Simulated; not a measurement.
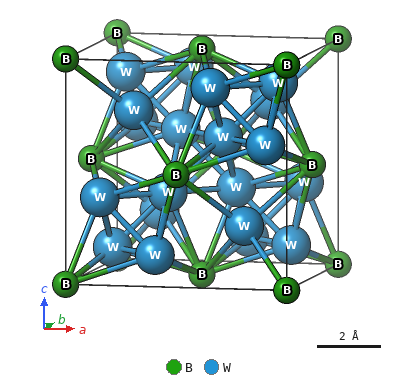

Ball-and-stick drawing of the structure, looking slightly off an axis. Lines trace the edges of the conventional unit cell. Cell: a = 7.32 Å, b = 7.32 Å, c = 7.32 Å, α = 90.00°, β = 90.00°, γ = 90.00°.

Origin of the cell: a structure type filled with these elements by a generator (whether the compound takes this form wasn't checked). Earlier steps of the study may have refined or changed the cell and positions. A calculation with the program used it as input.

Notes on the structure:

The solid is BW₅. It is face-centred cubic, space group F-43m (No. 216). Atoms per cell: 24 (4 B, 20 W).

The numbers come from DFT PBE, scalar-relativistic, plane waves, PAW, using a 420 eV plane-wave basis, k-points about 0.15 Å⁻¹ apart, Gaussian smearing of 0.1 eV, no spin polarisation.

Is it conducting or gapped at this level?

A metal: bands cross the Fermi level.

What are the atomic charges by Bader's partition?

B -0.31 e; W +0.01 to +0.26 e.

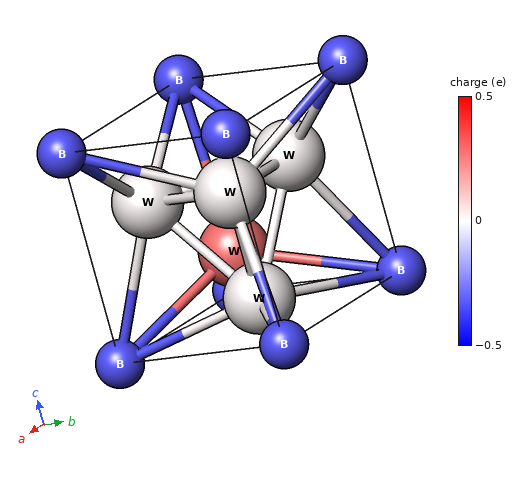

The atoms coloured by those charges. The run's cell of 6 atoms is drawn, so axes and origin can differ from the first picture.

Are forces and stress small enough to call this relaxed?

Yes. All forces vanish to within 0.01 eV/Å. The pressure is 0.0 GPa, close to zero.

Timing: the PBE single point behind this (6 atoms in its input) took 2.4 min of wall time on one thread of AMD EPYC 7R43 (Zen 3), with a peak memory of 0.59 GiB. The command was `dft run input.yaml --threads 1 --pin off --max-ram 2560MiB --backend cpu --events-out ev --progress --plain --runs-dir out`. The host was shared with other jobs. The program was a development build.
